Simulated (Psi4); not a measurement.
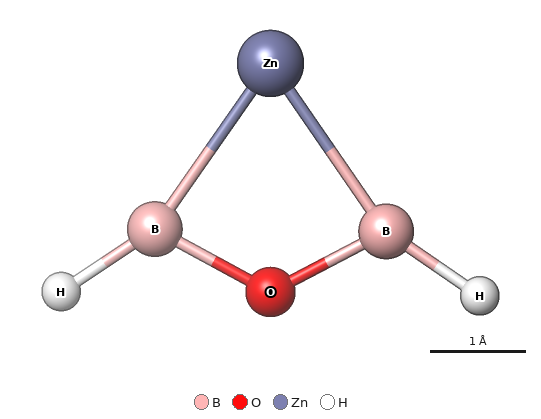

Figure 1. The structure (ball-and-stick view, seen on its broad side). Sticks mark near contacts.

Run report: ZnB2H2O, energy and gradient calculation

- system: ZnB2H2O, SMILES [BH]1O[BH][Zn]1
- method: HF/cc-pVDZ, RHF (Psi4 1.11)

The run did not end well. The geometry comes from this level: PBE0-D4/def2-TZVP.

**The input (calc.inp)**
```
memory 1600 mb

molecule {
  0 1
  B     -0.627200     0.542100    -0.897500
  O      0.285900     0.514800     0.146400
  B      0.606500    -0.629100     0.862700
  Zn    -0.811100    -1.552300    -0.460100
  H     -0.822400     1.590100    -1.441800
  H      1.410400    -0.529500     1.743900
  units angstrom
  symmetry c1
}

set globals {
  basis              cc-pVDZ
  reference          rhf
  scf_type           df
  damping_percentage 30
}

e_tot, wfn = gradient('scf', return_wfn=True)
```

Hardware: 1 thread of Intel Xeon @ 2.90GHz (Ice Lake), 16 GiB of memory available, shared host.

Run as:
```bash
psi4 -n 1 calc.inp calc.out
```

**The program's output**
```
Psi4 1.11 release

gradient() will perform analytic gradient computation.

   => Loading Basis Set <=

    Name: CC-PVDZ
    Role: ORBITAL
    Keyword: BASIS

         ---------------------------------------------------------
                                   SCF
                              RHF Reference
                        1 Threads,   1525 MiB Core
         ---------------------------------------------------------

  ==> Geometry <==

    Molecular point group: c1
    Full point group: C1

    Geometry (in Angstrom), charge = 0, multiplicity = 1:

       Center              X                  Y                   Z               Mass
    ------------   -----------------  -----------------  -----------------  -----------------
         B           -0.175910736538     1.416411336448    -0.636329914737    11.009305360000
         O            0.737189263462     1.389111336448     0.407570085263    15.994914619570
         B            1.057789263462     0.245211336448     1.123870085263    11.009305360000
         ZN          -0.359810736538    -0.677988663552    -0.198929914737    63.929142010000
         H           -0.371110736538     2.464411336448    -1.180629914737     1.007825032230
         H            1.861689263462     0.344811336448     2.005070085263     1.007825032230

  Running in c1 symmetry.

  Rotational constants: A =      0.39319  B =      0.15518  C =      0.11127 [cm^-1]
  Rotational constants: A =  11787.47945  B =   4652.17481  C =   3335.67933 [MHz]
  Nuclear repulsion =  181.900182713959623

  Charge       = 0
  Multiplicity = 1
  Electrons    = 50
  Nalpha       = 25
  Nbeta        = 25

  ==> Algorithm <==

  SCF Algorithm Type is DF.
  DIIS enabled.
  MOM disabled.
  Fractional occupation disabled.
  Guess Type is SAD.
  Energy threshold   = 1.00e-08
  Density threshold  = 1.00e-08
  Integral threshold = 1.00e-12

  ==> Primary Basis <==

  Basis Set: CC-PVDZ
    Blend: CC-PVDZ
    Number of shells: 39
    Number of basis functions: 95
    Number of Cartesian functions: 104
    Spherical Harmonics?: true
    Max angular momentum: 3

   => Loading Basis Set <=

    Name: (CC-PVDZ AUX)
    Role: JKFIT
    Keyword: DF_BASIS_SCF

  ==> Integral Setup <==

  DFHelper Memory: AOs need 0.040 GiB; user supplied 1.118 GiB.
  SCF_SUBTYPE=INCORE selected. In-core MEM_DF algorithm will be used.
  Using in-core AOs.

  ==> MemDFJK: Density-Fitted J/K Matrices <==

    J tasked:                   Yes
    K tasked:                   Yes
    wK tasked:                   No
    Memory [MiB]:              1144
    Algorithm:                 Core
    Schwarz Cutoff:           1E-12
    Mask sparsity (%):       0.0000
    Fitting Condition:        1E-10

   => Auxiliary Basis Set <=

  Basis Set: (CC-PVDZ AUX)
    Blend: CC-PVDZ-JKFIT + DEF2-UNIVERSAL-JKFIT
    Number of shells: 148
    Number of basis functions: 520
    Number of Cartesian functions: 670
    Spherical Harmonics?: true
    Max angular momentum: 6

  Minimum eigenvalue in the overlap matrix is 2.1422007522E-03.
  Reciprocal condition number of the overlap matrix is 3.9345704726E-04.
    Using symmetric orthogonalization.

  ==> Pre-Iterations <==

  SCF Guess: Superposition of Atomic Densities via on-the-fly atomic UHF (no occupation information).

   -------------------------
    Irrep   Nso     Nmo
   -------------------------
     A         95      95
   -------------------------
    Total      95      95
   -------------------------

  ==> Iterations <==

                           Total Energy        Delta E     RMS |[F,P]|

   @DF-RHF iter SAD: -1898.66983799642776   -1.89867e+03   0.00000e+00
   @DF-RHF iter   1: -1901.01405628105999   -2.34422e+00   3.65870e-02 ADIIS/DIIS
   @DF-RHF iter   2: -1858.12618420711146    4.28879e+01   8.11351e-02 ADIIS/DIIS/DAMP=30%

Exception: ADIIS minimization failed. File a bug, and include your entire input and output files.

Printing out the relevant lines from the Psithon --> Python processed input file:
    core.IO.set_default_namespace("")
    core.set_global_option("BASIS", "cc-pVDZ")
    core.set_global_option("REFERENCE", "rhf")
    core.set_global_option("SCF_TYPE", "df")
    core.set_global_option("DAMPING_PERCENTAGE", 30)
--> e_tot, wfn = gradient('scf', return_wfn=True)

!----------------------------------------------------------------------------------!
!                                                                                  !
!  ADIIS minimization failed. File a bug, and include your entire input and output !
!     files.                                                                       !
!                                                                                  !
!----------------------------------------------------------------------------------!

    Psi4 run time: 0:00:08.21
```

**What the run reported**

```tsv
quantity	value
outcome	not converged
wall time	9.3 s
peak memory	0.73 GiB
```

**What went wrong**

The run did not converge: “ADIIS minimization failed. File a bug, and include your entire input and output files.” Its last values are not results.
